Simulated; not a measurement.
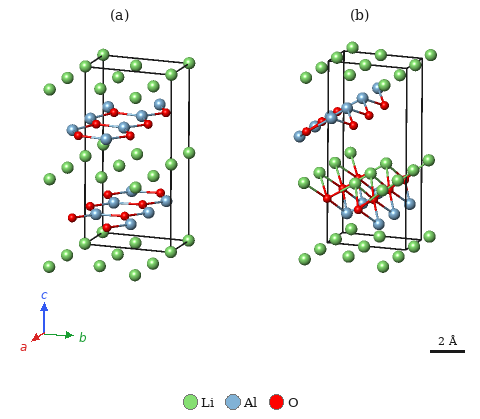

The structure of a crystal of LiAlO (a generated structure, set up in P1) (coarse preliminary run) before (left) and after (right) a relaxation, at one scale.

A ball-and-stick model of the cell of the calculation, repeated 3 × 1 × 1 with one cell outlined, seen slightly off an axis.

Theory: DFT PBE, scalar-relativistic, plane waves, PAW. Settings: plane-wave cutoff 420 eV; k-point mesh 6 × 4 × 2; occupations gaussian; smearing width 0.2 eV; no spin polarisation; cell and atoms relaxed; force threshold 0.025 eV/Å; at most 60 steps.

### Describe what moved and what it gained.

The run was cut off at its time limit before the relaxation converged, so the last structure is only a point on the way. The atom that moves furthest relative to the cell is an Al atom (1.47 Å along [0 −3 −1]). Largest moves by element: Al 1.47 Å, O 1.15 Å, Li 1.01 Å. The volume changes by −17.4 %, with a 3.272 → 2.887 Å (−11.8 %), b 5.403 → 4.935 Å (−8.7 %), c 10.840 → 11.110 Å (+2.5 %), α 91.3° → 90.8°, β 90.5° → 90.0°, γ 90.7° → 90.0°. Among the contacts that change: Li–O 3.260 → 2.024 Å, Li–O 3.224 → 2.047 Å, Li–O 3.276 → 2.109 Å, Li–O 3.136 → 1.991 Å. New bonds form: Li–O (3.14 → 1.99 Å), Li–O (3.22 → 2.05 Å), Li–O (3.22 → 2.11 Å), Li–O (3.26 → 2.02 Å). Bond angles that change, for instance: Al–O–Al 124.6° → 87.7°, O–Al–O 125.1° → 92.4°, O–Al–O 119.9° → 89.4°. The space group stays P1 (No. 1). Over 19 accepted moves (20 points after the start) the energy falls by 5.972 eV per cell of the calculation. The largest force component goes from 1.9 to 0.14 eV/Å. Pressure: 1.68 GPa at the start and 0.03 GPa at the end. The line search rejected the trial step at point 13 of the run.

The PBE cell relaxation behind this (12 atoms in its input) was stopped at its time limit after 5.6 min of wall time on one thread of Arm Neoverse V2, with a peak memory of 0.45 GiB. Launch command: `dft run input.yaml --threads 1 --pin off --max-ram 2560MiB --backend cpu --events-out ev --progress --plain --runs-dir out`. The host was shared with other jobs. The program was a development build.
